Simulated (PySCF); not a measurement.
C3H5FN2Si

The calculation's input:

```
{"job": {"kind": "nmr", "xc": "PBE0", "basis": "pcSseg-1"}, "charge": 0, "multiplicity": 1}
N      3.729270     1.263785    -0.216665
C      2.677097     0.813082    -0.294621
C      1.385296     0.267980    -0.401747
C      0.474392     0.274591     0.576554
F      0.796677     0.826582     1.764046
Si    -1.276480    -0.459330     0.505904
N     -1.611621    -0.562451    -1.177687
H      1.125497    -0.180097    -1.348792
H     -1.258326    -1.832183     1.002730
H     -2.115478     0.417423     1.329027
H     -1.504806     0.253654    -1.760138
H     -2.420319    -1.083722    -1.475086
```

Run with:

```sh
OMP_NUM_THREADS=1 python probes_run.py task.json out
```

Geometry: GFN2-xTB.

Level of theory: PySCF 2.14.0, PBE0/pcSseg-1, SCF density, gas phase, non-relativistic.

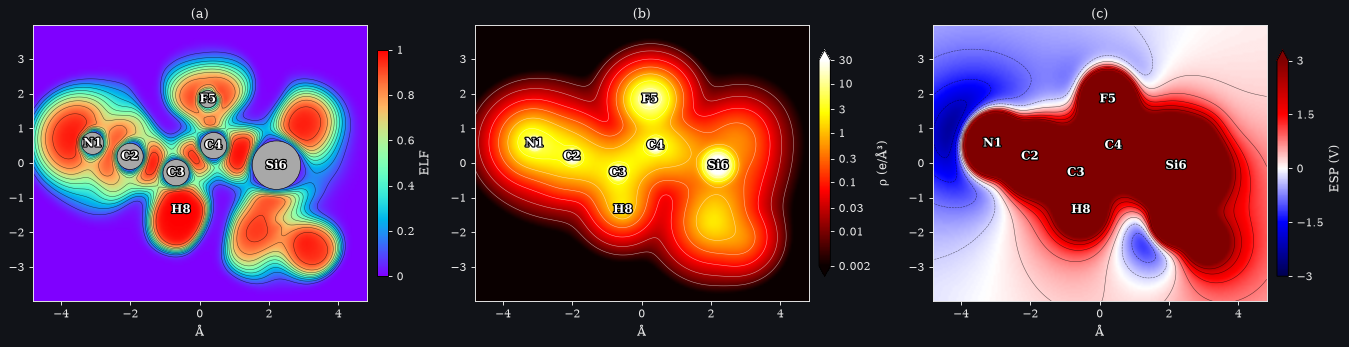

Figure 1. (a) electron localisation function; (b) electron density; (c) molecular electrostatic potential on the plane of atoms C2, C3 and H8. Grey discs cover the atomic cores in the ELF map.

Read the bonding off the picture.

- The section cuts through N, C, F, Si and H sites.
- C–N (1.15 Å): ρ at the midpoint is about 3.5 e/Å³; the ELF peaks at about 0.85 between the atoms; a short, multiple covalent bond.
- C–C (1.34 Å): ρ is about 2.3 e/Å³ halfway; the ELF peaks at about 0.95 between the atoms (a short, multiple covalent bond).
- C–F (1.35 Å): the density is about 2.2 e/Å³ at the midpoint, with its minimum of 1.7 e/Å³ about 0.5 Å from C; the ELF peaks at about 0.85 between the atoms; a shared but strongly polarised pair.
- C–Si (1.90 Å): the density is about 0.94 e/Å³ at the midpoint; the ELF peaks at about 1 between the atoms: localised, covalent bonding.
- C–C (1.41 Å): the density is about 1.9 e/Å³ at the midpoint; the ELF peaks at about 0.95 between the atoms: localised, covalent bonding.
- The ELF also peaks beside N7, N1 and F5, away from the bonds: lone-pair regions.
- In this plane, outside the dense part of the molecule, the potential is most negative (−2.3 V) near N1.

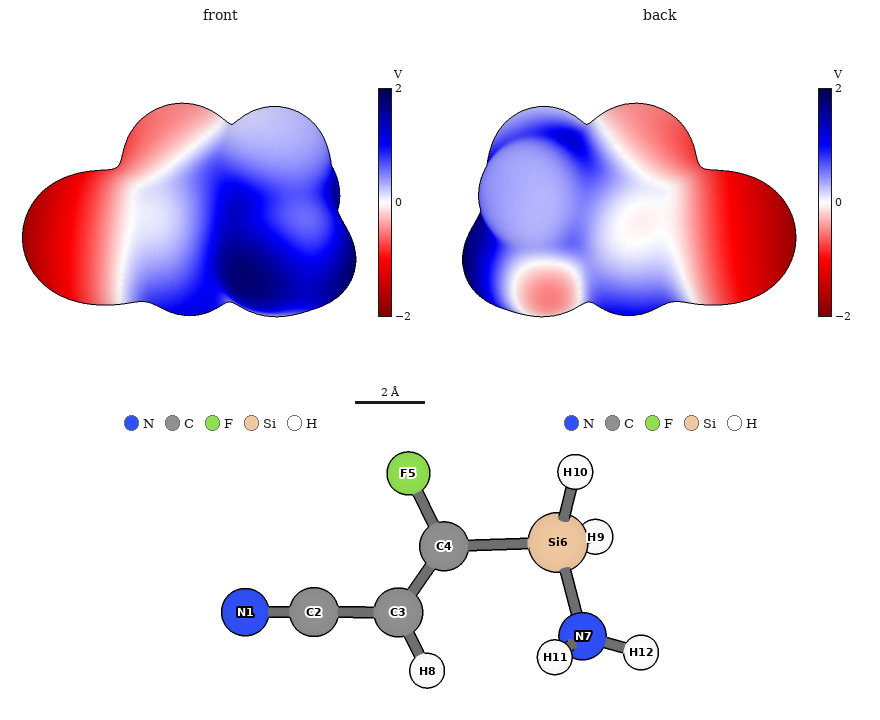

Figure 2. The molecular electrostatic potential painted on the density surface at 0.001 e/bohr³, seen from the front and from behind; the colour scale runs from red (negative) to blue (positive). The bare structure is drawn below in the same view.

Which sites attract a positive test charge, and which a negative one?

A positive charge is drawn to the negative regions and a negative charge to the positive ones. The most negative region (about −1.7 V, or −39 kcal/mol for a unit charge) lies over N1, the most positive (about +1.8 V, or +42 kcal/mol for a unit charge) over H11 and H12. N1 is a likely acceptor of a hydrogen bond.

Timing: the PBE0/pcSseg-1 NMR shielding run behind this (12 atoms in its input) took 36 s on one thread of Arm Neoverse N1, with a peak memory of 0.71 GiB. The host was shared with other jobs.
